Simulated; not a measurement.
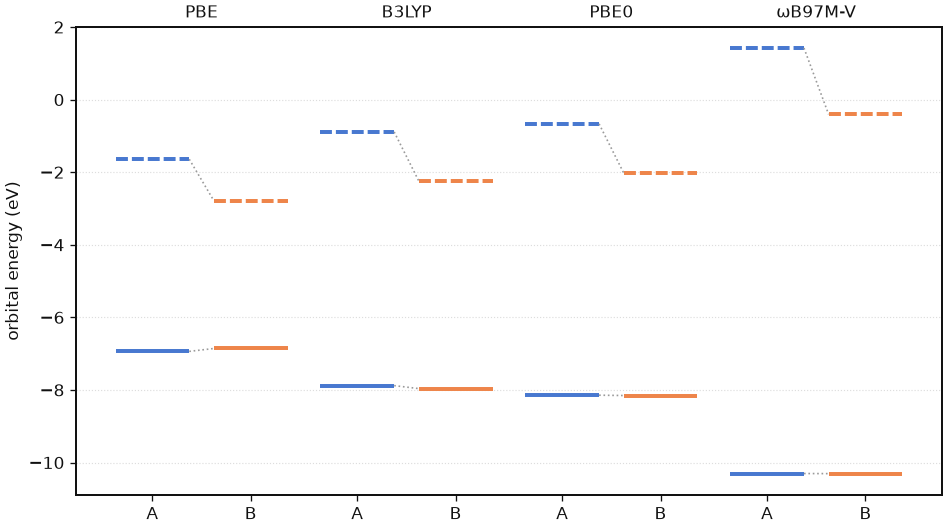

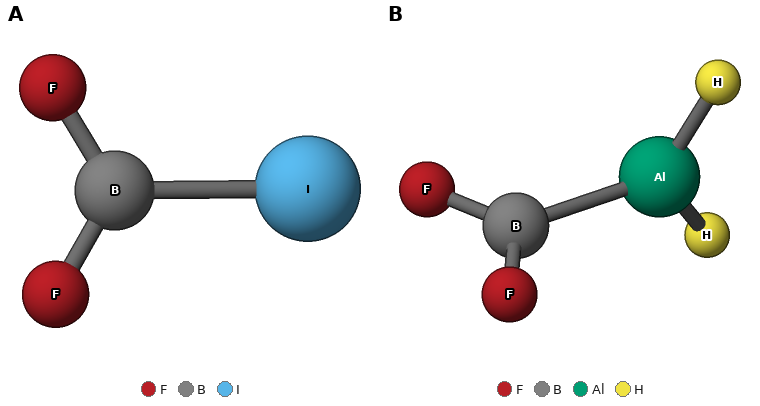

One change: A, BIF₂ (SMILES FB(F)I), becomes B, AlBH₂F₂ (SMILES F[B](F)[AlH2]). I on B is replaced by AlH₂. HOMO (solid) and LUMO (dashed) computed in def2-TZVPP at PBE0-D4/def2-TZVP geometries, both minima by their frequencies, gas phase. Empty levels above zero depend strongly on the basis.

> What does the change do to HOMO and LUMO?

PBE: the HOMO rises by 0.08 eV, the LUMO falls by 1.14 eV, and the separation goes from 5.29 to 4.07 eV. B3LYP: the HOMO falls by 0.08 eV, the LUMO falls by 1.35 eV, and the separation goes from 6.99 to 5.72 eV. PBE0: the HOMO hardly moves, the LUMO falls by 1.35 eV, and the separation goes from 7.48 to 6.13 eV. ωB97M-V: the HOMO hardly moves, the LUMO falls by 1.83 eV, and the separation goes from 11.72 to 9.90 eV.

> Do the functionals agree on the effect?

They agree on the larger shifts, and differ in sign only where the shift is under 0.1 eV; the HOMO shift lies between −0.08 and 0.08 eV and the LUMO shift between −1.83 and −1.14 eV, while the separations themselves differ by up to 6.4 eV between functionals.

Known limits of this run: core potentials past krypton; spin-orbit coupling is left out, and with I it can shift these values.
